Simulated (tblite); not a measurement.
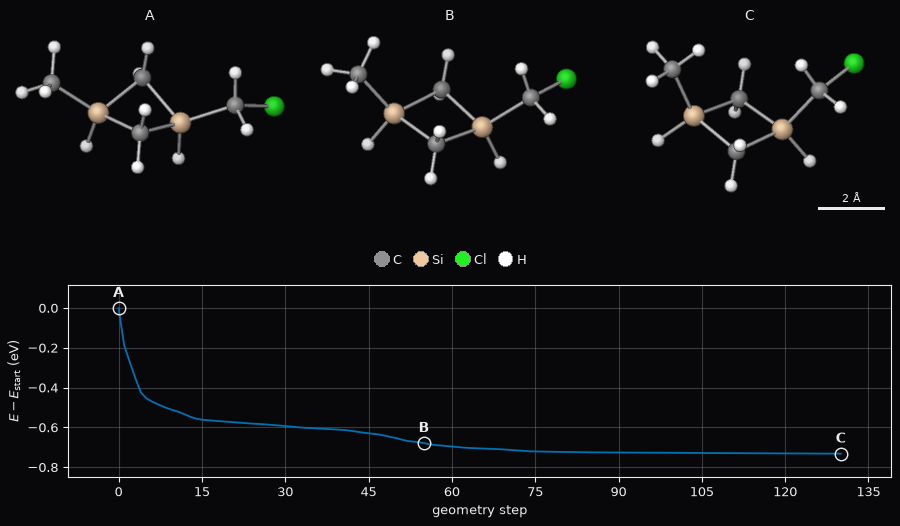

Frames of a relaxation of C$_{4}$H$_{11}$ClSi$_{2}$, marked on the history of the run. Style: ball-and-stick. Shown from a free direction.

Method: GFN2-xTB geometry optimisation, gas phase (tblite). 

Q: Describe the path.

A: The atom that moves furthest after the best rigid fit is an H atom (1.70 Å). Largest moves by element: H 1.70 Å, Cl 1.55 Å, C 0.86 Å, Si 0.23 Å. Among the contacts that change: C–Si 1.843 → 1.911 Å, C–Si 1.870 → 1.925 Å, C–H 1.127 → 1.087 Å, C–Si 1.858 → 1.897 Å. Among the angles between lasting bonds that change: H–C–H 117.1° → 106.5°, H–C–H 116.1° → 106.6°, C–Si–H 109.2° → 118.0°. Among other motions, torsion angles change about C–Si by about 50°, C–Si by about 45°, C–Si by about 45°. After 130 geometry steps the energy has fallen by 0.732 eV. From step 0 to 55: the Cl atom moves most (0.91 Å), energy −0.679 eV. From step 55 to 130: an H atom moves most (1.03 Å), energy −0.053 eV.

Run time: the GFN2-xTB geometry optimisation behind this (18 atoms in its input) took 4.2 s of wall time on one thread of Intel Xeon at 2.5 GHz, with a peak memory of 0.18 GiB. The host was shared with other jobs, which can slow a run.
